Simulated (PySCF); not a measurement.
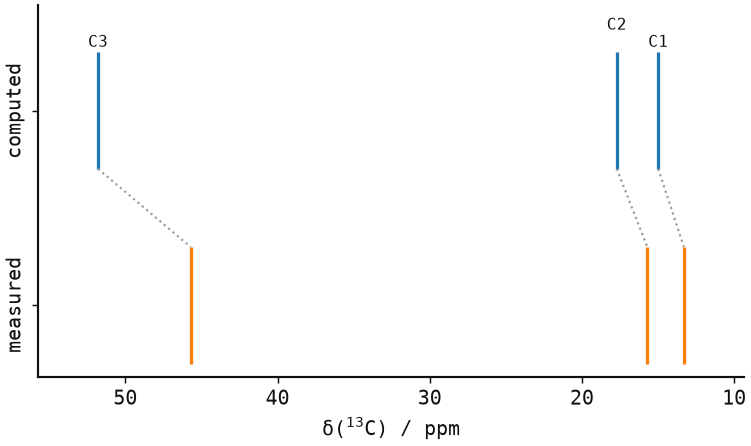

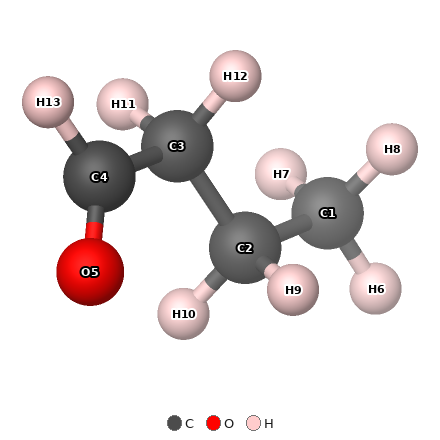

¹³C shifts of C₄H₈O (butanal), SMILES CCCC=O against TMS: GIAO PBE0/pcSseg-1 (IEF-PCM methanol) (PySCF 2.14.0) for one gas-phase conformer (PBE0-D3(BJ)/def2-SVP, like atoms averaged; labels name one atom of each set) above, published measurements (solution) below; dotted lines join the same nuclei. Only nuclei with a measured value are shown, one named for each set of like atoms.

Is the order of the signals reproduced?

Yes, no dotted lines cross.

Give the values.

```tsv
nucleus	computed	measured
C3	51.8	45.7
C2	17.7	15.7
C1	15.0	13.3
```

Timing: the PBE0/pcSseg-1 NMR shielding run behind this (13 atoms in its input) needed 8.7 s of wall time on one thread of Intel Xeon 6975P-C, with a peak memory of 0.71 GiB. The host was shared with other jobs.
